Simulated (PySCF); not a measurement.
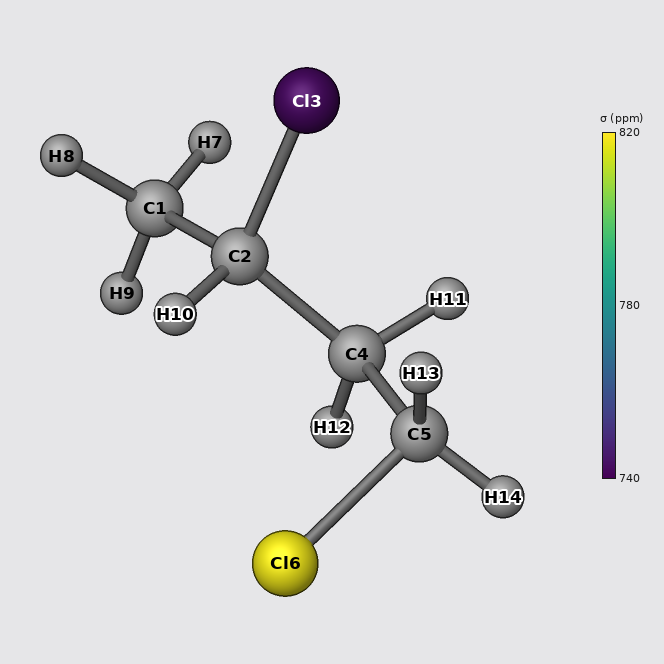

Atoms are coloured by their isotropic NMR shieldings (Cl only, the others grey). Geometry: a frame of a GFN2-xTB molecular-dynamics simulation, not a minimum. Level of theory: GIAO PBE0/pcSseg-1 NMR shielding, non-relativistic, gas phase (PySCF 2.14.0).

List the isotropic NMR shieldings of the Cl atoms.

```csv
atom,σ (ppm)
Cl3,742.4
Cl6,818.0
```

Run time: the PBE0/pcSseg-1 NMR shielding run behind this (14 atoms in its input) needed 42 s on one thread (processor not recorded).
